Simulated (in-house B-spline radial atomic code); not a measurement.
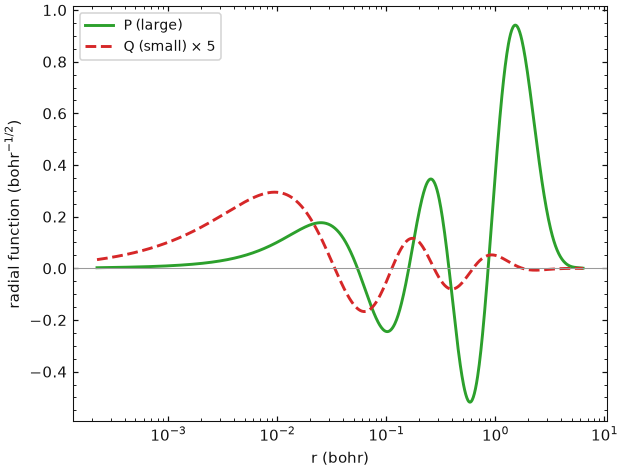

System: the thorium ion Th⁵⁺, configuration [Xe] 4f14 5d10 6s2 6p5 (open shells shared over both j by 2j + 1). Method: Dirac-Coulomb HSE06, spherical density, exact exchange averaged over the configuration, Fermi nucleus, basis-set limit; computed with an in-house B-spline radial code.

```
Z = 90
electrons = 85.0
configuration = [Xe] 4f14 5d10 6s2 6p5
hamiltonian = dirac
method = hse06
spin_polarised = False
nucleus = fermi
rms_radius = 5.7848
mass_number = 232
atomic_mass = 232.038053606
speed_of_light = 137.035999084
exact_exchange = averaged over the configuration
```

Launched within a batch that task.json describes:
```bash
python run_scf.py task.json out
```

The plot shows the large and small radial components of one occupied spinor.

Q: Which spinor (n, l, j) is it?

Answer: It is 6p1/2. The spinor has κ = 1: the large component has l = 1 and 4 radial nodes (r = 0.0543, 0.160, 0.375 and 0.858 bohr), the small one has l = 0. The small component carries 0.024 % of the norm; ⟨r⟩ = 1.65 bohr and the eigenvalue is −75.0 eV. The nodes of P give n − l − 1 and its extent picks the shell; Q has as many nodes as P for κ < 0 and one more for κ > 0.

Cost: the calculation behind this took 9 s on one thread (processor not recorded).
